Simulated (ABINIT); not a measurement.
# Neighbours in CsH, shell by shell

CsH in the cubic space group F4̄3m; a = 6.841 Å. This is the relaxed structure, by PBEsol in ABINIT.

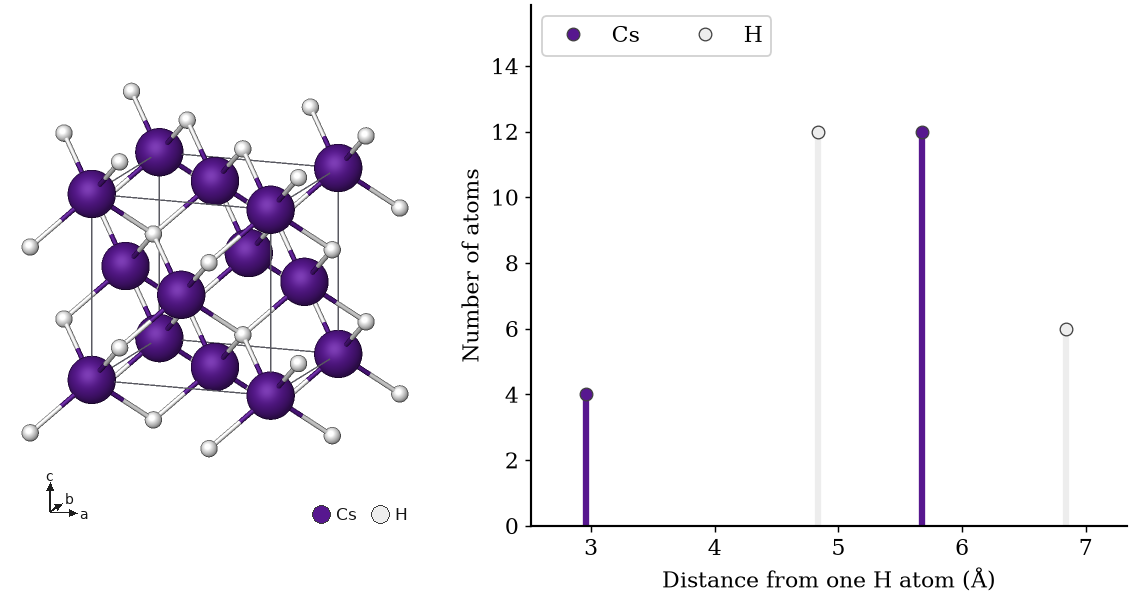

Counting outward from one H, the atoms come in shells: 4 Cs at 2.96 Å, 12 H at 4.84 Å, 12 Cs at 5.67 Å and 6 H at 6.84 Å. A pair distribution function has its peaks at these distances, each broadened by the atoms' motion. The nearest other H atoms lie 4.84 Å away, 1.63 times as far as the first shell.

| distance (Å) | element | atoms |
| --- | --- | --- |
| 2.962 | Cs | 4 |
| 4.837 | H | 12 |
| 5.672 | Cs | 12 |
| 6.841 | H | 6 |

The structure was constructed for the calculation and doesn't come from an experiment.

Measured cost: 20 s on 4 MPI ranks of Arm Neoverse V1, shared host (ABINIT, relax cell and atoms, PBEsol, CsH, 2 atoms, k-mesh 4×4×4, cutoff 36 Ha).
